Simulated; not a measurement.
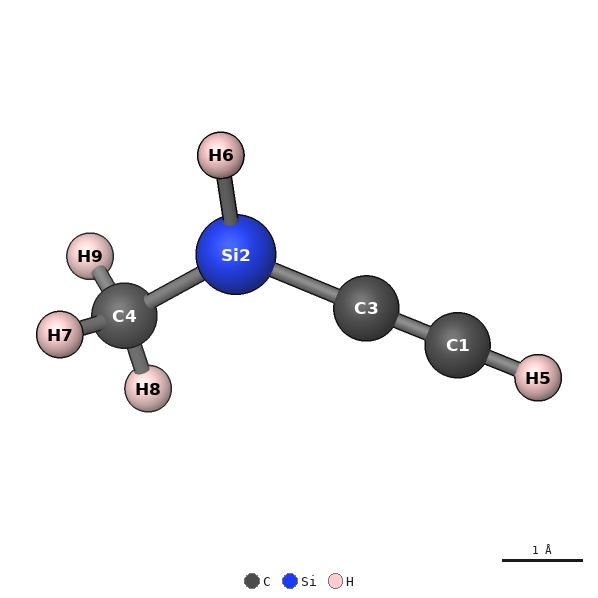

Orthographic view with a scale bar. Charge +1, singlet. The computed structure is the end point of a PBE-D4/def2-SVP optimisation. No frequency run is at hand to confirm it as a minimum.

Give an XYZ file in the frame of the picture: x to the right, y up, z towards the viewer, origin at the mean of the atomic positions.

```xyz
9
C3H5Si
C    2.62  -0.52   0.34
Si  -0.16   0.62   0.38
C    1.47  -0.05   0.35
C   -1.56  -0.15  -0.52
H    3.63  -0.92   0.34
H   -0.35   1.86   1.18
H   -2.37  -0.38   0.21
H   -1.27  -1.06  -1.06
H   -1.99   0.60  -1.22
```

Cost: the calculation behind this (9 atoms in its input) needed 26 s of wall time on 2 threads of Arm Neoverse V2. The host was shared with other jobs. The program was a development build.
